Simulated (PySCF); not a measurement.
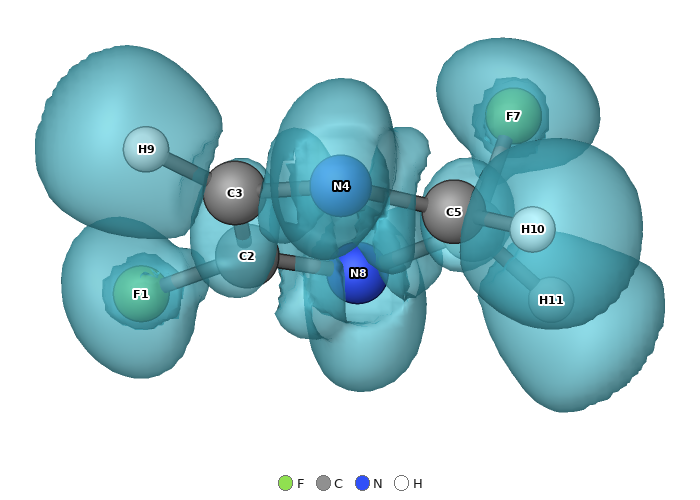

*C$_{4}$H$_{3}$F$_{2}$N$_{2}$ (SMILES FC1=CN=C[C@H](F)[N]1) (doublet). Isosurface of the electron localisation function at 0.75 (cyan), seen from one side. Only the valence region is drawn (cores and ρ < 0.01 e/Å³ removed).*

Geometry: GFN2-xTB.

The calculation used UKS B3LYP, pcH-1 on C F H N, non-relativistic, mean-field spin-orbit, GIAO (PySCF 2.14.0, density-fitted response routines).

```json
{"atom": "F", "x (Å)": "2.3018", "y (Å)": "-1.1585", "z (Å)": "-0.8397"}
{"atom": "C", "x (Å)": "1.1997", "y (Å)": "-0.5652", "z (Å)": "-0.4013"}
{"atom": "C", "x (Å)": "1.3122", "y (Å)": "0.5985", "z (Å)": "0.4089"}
{"atom": "N", "x (Å)": "0.2211", "y (Å)": "1.3195", "z (Å)": "0.5460"}
{"atom": "C", "x (Å)": "-0.9387", "y (Å)": "0.9076", "z (Å)": "0.1921"}
{"atom": "C", "x (Å)": "-1.1311", "y (Å)": "-0.5409", "z (Å)": "-0.1867"}
{"atom": "F", "x (Å)": "-1.5833", "y (Å)": "-1.3149", "z (Å)": "0.8815"}
{"atom": "N", "x (Å)": "0.0681", "y (Å)": "-1.0975", "z (Å)": "-0.6767"}
{"atom": "H", "x (Å)": "2.2155", "y (Å)": "0.8740", "z (Å)": "0.9233"}
{"atom": "H", "x (Å)": "-1.7423", "y (Å)": "1.6151", "z (Å)": "0.0772"}
{"atom": "H", "x (Å)": "-1.9178", "y (Å)": "-0.6349", "z (Å)": "-0.9506"}
```

Question: Identify the bonds, lone pairs and shells in this picture.

Answer: The ELF exceeds this value in two regions between bonded C–C atoms (shared pairs), three regions around hydrogen nuclei, two regions on F in which the atom's valence shell and bonds are merged and two regions on N in which the atom's valence shell and bonds are merged.

Values along some short contacts:
C–N (1.28 Å): the ELF peaks at about 0.90 between the atoms; localised, covalent bonding. C–F (1.33 Å): the ELF peaks at about 0.85 between the atoms, as expected for a shared but strongly polarised pair.

Cost: the PySCF run behind this (11 atoms in its input) took 46 s of wall time on one thread of Arm Neoverse V1, with a peak memory of 0.84 GiB. The host was shared with other jobs, which can slow a run.
